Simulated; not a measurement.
## Sr: atomic calculation

System: atomic strontium (Sr) in the configuration [Kr] 5s2.
Method: scalar-relativistic Kohn-Sham, LDA (Slater exchange, VWN5 correlation), spin-polarised, spherical densities, finite nucleus (the in-house radial solver).

The input:
```
Z 38
configuration [Kr] 5s2 4d0 5p0 6s0 4f0
relativity scalar-relativistic
functional lda,vwn5
spin polarised
nucleus finite rms 4.224 fm
c 137.035999084
```

Energies in input and log are in hartree, lengths in bohr (the nuclear radius in fm).

Hardware: 1 CPU thread, shared host.

The program's output:
```
1s      1   1.0000        -584.77498197
2s      1   1.0000         -79.19890931
2p      1   3.0000         -70.43501395
3s      1   1.0000         -12.22655294
3p      1   3.0000          -9.39868128
3d      1   5.0000          -4.71261522
4s      1   1.0000          -1.50391631
4p      1   3.0000          -0.84027470
5s      1   1.0000          -0.13376047
4d      1   0.0000          -0.05154848
5p      1   0.0000          -0.04840828
6s      1   0.0000          -0.00327699
4f      1   0.0000           0.00027128
1s      2   1.0000        -584.77498197
2s      2   1.0000         -79.19890931
2p      2   3.0000         -70.43501395
3s      2   1.0000         -12.22655294
3p      2   3.0000          -9.39868128
3d      2   5.0000          -4.71261522
4s      2   1.0000          -1.50391631
4p      2   3.0000          -0.84027470
5s      2   1.0000          -0.13376047
4d      2   0.0000          -0.05154848
5p      2   0.0000          -0.04840828
6s      2   0.0000          -0.00327699
4f      2   0.0000           0.00027128
Etot -3175.79968291907
Ekin 3255.6025409415756
Encl -7652.058548652067
Eh 1321.8667150888677
Exc -101.21039029744745
err 2.89212226134611e-10
it 14
```

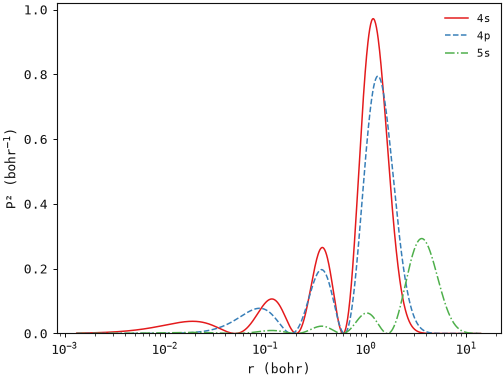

Fig. 1: The radial probability densities P² of 4p, 5s and 4s. 4s: outer maximum at 1.19 bohr, ⟨r⟩ = 1.36 bohr, 3 nodes, eigenvalue −40.9 eV; 4p: outer maximum at 1.32 bohr, ⟨r⟩ = 1.57 bohr, 2 nodes, eigenvalue −22.9 eV; 5s: outer maximum at 3.62 bohr, ⟨r⟩ = 4.27 bohr, 4 nodes, eigenvalue −3.64 eV.

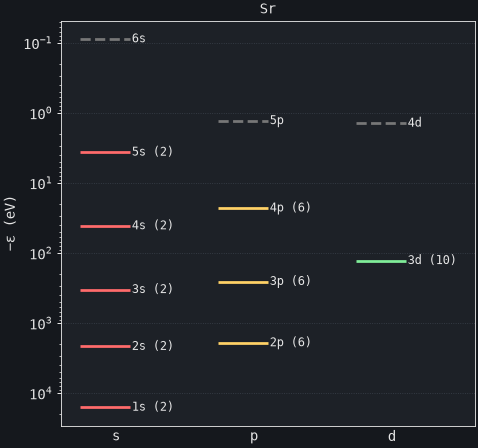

Fig. 2: The occupied levels and a few empty ones, on a logarithmic scale of binding energy, are drawn (occupations in brackets, empty levels dashed). The highest occupied level is 5s at −3.64 eV. The highest 5 occupied levels, from the top down, are 5s (−3.64 eV), 4p (−22.9 eV), 4s (−40.9 eV), 3d (−128.2 eV), 3p (−255.8 eV). The lowest empty level drawn is 4d at −1.40 eV.

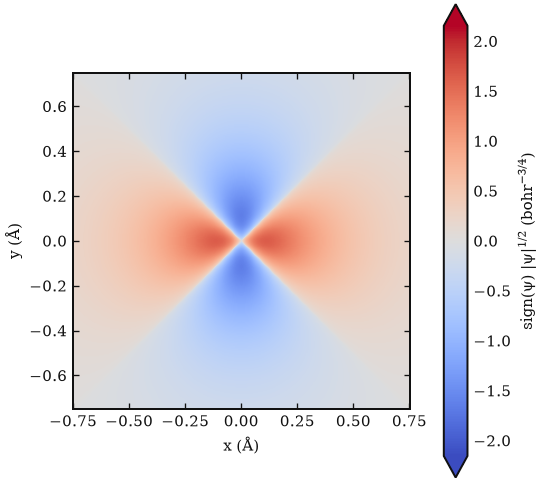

Fig. 3: The 3d(x²−y²) orbital. In the xy plane through the nucleus, the colour gives the signed square root of ψ. (1 bohr = 0.529 Å.) The radial function comes from the spherical calculation and is multiplied by a real spherical harmonic; the overall sign is chosen so that the largest lobe of P(r) is positive; at the scalar-relativistic level it is the large component. It has two nodal planes at 45° to x and y and no radial node. The maximum of P² lies at 0.376 bohr, ⟨r⟩ = 0.499 bohr, 90 % of the charge lies within 0.809 bohr, and the eigenvalue is −128.2 eV, with 10 electrons in the shell.

Summary:

```
                       quantity                value
                        outcome            converged
                   total energy   −3175.7997 hartree
                 kinetic energy    3255.6025 hartree
        electron–nucleus energy   −7652.0585 hartree
                 Hartree energy    1321.8667 hartree
    exchange–correlation energy  −101.210390 hartree
radius at density 0.001 e/bohr³            5.23 bohr
                 SCF iterations                   14
                      wall time                 11 s
```
